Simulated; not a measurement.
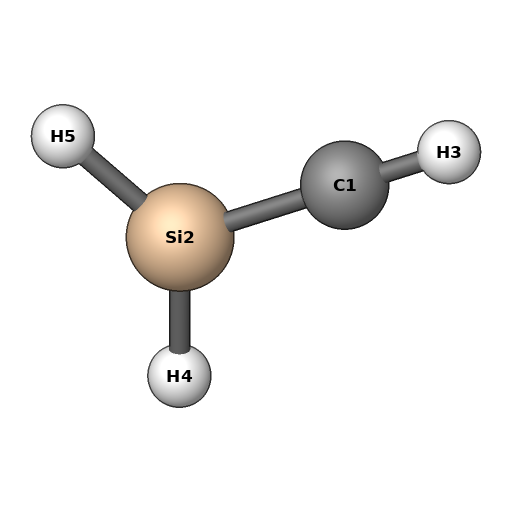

The questions are on Mulliken charges. The species has charge +1 and is a spin singlet. The geometry was computed by an optimisation with PBE0-D4/def2-TZVP. No frequency run is at hand to confirm it as a minimum. Level of theory: RKS PBE0-D4/def2-TZVP.

Question: Which atom carries the highest charge (most positive or least negative)?

Answer: Si2 (0.36 e).

Question: And the lowest?

Answer: C1 (0.03 e).

Give the Mulliken charges atom by atom.

| atom | value (e) |
| --- | --- |
| C1 | 0.03 |
| Si2 | 0.36 |
| H3 | 0.28 |
| H4 | 0.17 |
| H5 | 0.17 |

Mulliken values depend strongly on the basis set and can even reverse the polarity of a bond.

Time and hardware: the PBE0-D4/def2-TZVP run behind this (5 atoms in its input) needed 3.7 s of wall time on 2 threads of Intel Xeon at 2.6 GHz. The host was shared, so the time is rough. The program was a development build.
